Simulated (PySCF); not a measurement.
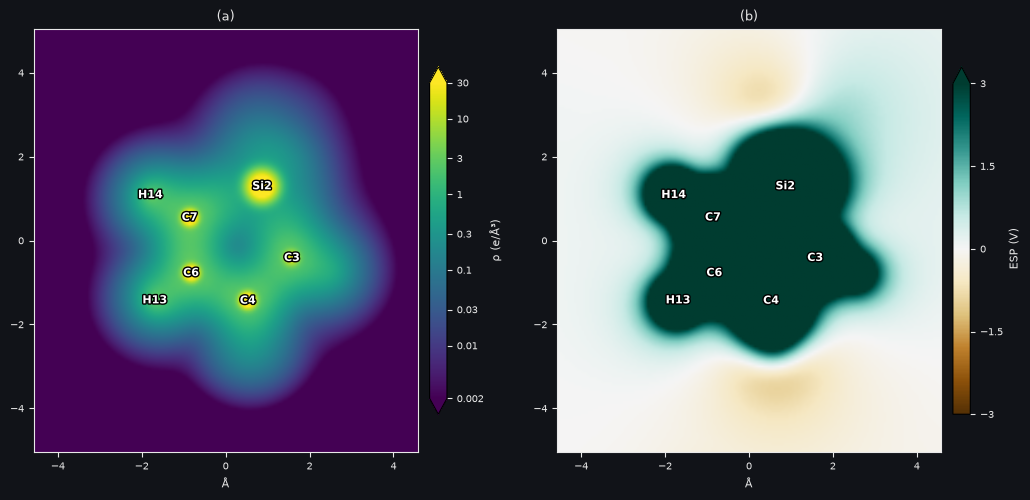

Figure. C4H7FNSi (doublet). (a) electron density; (b) electrostatic potential on the plane of atoms C7, C6 and H13.

Geometry: GFN2-xTB.

These are results of UKS B3LYP, pcH-1 on C F H N Si, non-relativistic, mean-field spin-orbit, GIAO in PySCF 2.14.0, density-fitted response routines, not measurements.

```xyz
14

N     2.4728   -0.1827    0.1477
Si    0.9454   -0.2133   -0.6537
C    -0.2720    1.1825   -0.4674
C    -1.5629    0.6866    0.0521
F    -2.0672    1.4914    1.0781
C    -1.4098   -0.7374    0.5139
C    -0.2648   -1.3477    0.2421
H     2.5050   -0.0133    1.1408
H     3.2535    0.2629   -0.3044
H     1.2402   -0.5644   -2.0437
H    -0.1485    2.2484   -0.5548
H    -2.3455    0.7384   -0.7295
H    -2.2482   -1.1769    1.0354
H    -0.0987   -2.3750    0.5213
```

What do the fields say about this system?

- The plane passes through Si, C and H nuclei.
- C–C (1.33 Å): ρ at the midpoint is about 2.3 e/Å³.
- C–Si (1.86 Å): the density is about 0.96 e/Å³ at the midpoint.
- C–C (1.48 Å): the density is about 1.8 e/Å³ at the midpoint.
- C–H (1.08 Å): the density is about 2 e/Å³ at the midpoint.
- Outside the dense part of the molecule the potential is most negative (−0.9 V) near F5, which lies off the plane.

Timing: the PySCF run behind this (14 atoms in its input) took 33 s (wall time) on one thread of AMD EPYC 9B45, with a peak memory of 0.93 GiB. The host was shared, so the time is rough.
